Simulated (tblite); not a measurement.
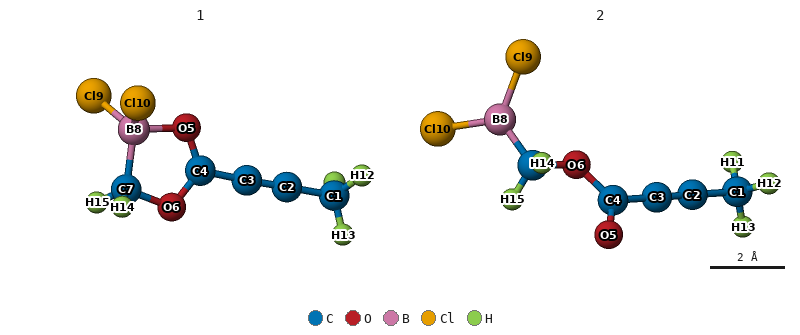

Two geometries of C5H5BCl2O2, drawn at one scale. One is the start of a relaxation, the other its converged end. Style: ball-and-stick. Shown at a tilt.

Level of theory: tblite, GFN2-xTB geometry optimisation, gas phase. 

### Which geometry has the lower energy?

Structure 1 is the relaxed one. After 197 geometry steps the energy has fallen by 157.6 kJ/mol. The atom that moves furthest after the best rigid fit is Cl10 (3.81 Å). By element the largest moves are Cl 3.81 Å, O 3.15 Å, H 1.35 Å, B 0.98 Å, C 0.97 Å. Near-neighbour distances that change, for instance: O5–B8 4.361 → 1.563 Å, C4–B8 3.794 → 2.301 Å, C4–O6 1.396 → 1.291 Å, C7–B8 1.585 → 1.652 Å. New bonds form: O5–B8 (4.36 → 1.56 Å). Among the angles between lasting bonds that change: C4–O6–C7 123.0° → 110.1°, B8–C7–H14 109.0° → 115.2°, O6–C7–B8 109.1° → 103.2°.

Timing: the GFN2-xTB geometry optimisation behind this (15 atoms in its input) needed 6 s of wall time on one thread of Intel Xeon at 2.5 GHz, with a peak memory of 0.18 GiB. The host was shared, so the time is rough.
